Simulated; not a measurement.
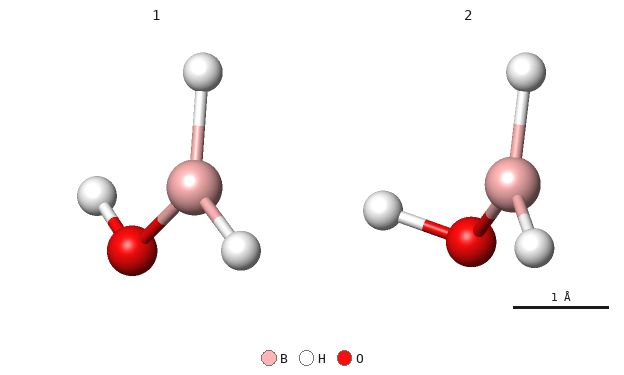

Two geometries of BH3O, drawn at one scale. One is the start of a relaxation, the other its converged end. A ball-and-stick model, seen from a free direction.

Computed with RKS PBE0/def2-SVP. (no spin polarisation; force threshold 0.02 eV/Å; at most 40 steps)

Question: Which one is relaxed?

Answer: Structure 1 is the relaxed one. The run prepares the start of a later molecular dynamics calculation, from a guessed geometry. Over 7 geometry steps the energy falls by 0.663 eV. The largest force component goes from 2.2 to 0.0029 eV/Å. The largest move after the best rigid fit is that of the O atom, 0.40 Å. Largest moves by element: O 0.40 Å, H 0.37 Å, B 0.08 Å. Some distances before and after: B–O 1.410 → 1.345 Å, H–O 1.010 → 0.963 Å, B–H 1.190 → 1.208 Å. Among the angles between lasting bonds that change: B–O–H 109.5° → 113.3°, H–B–O 120.0° → 116.7°, H–B–H 120.0° → 122.4°. Among other motions, groups turn about B–O by about 65°. The run took 6.8 s on 1 thread of Arm Neoverse V1, with other jobs on the host, peak memory 0.095 GiB.
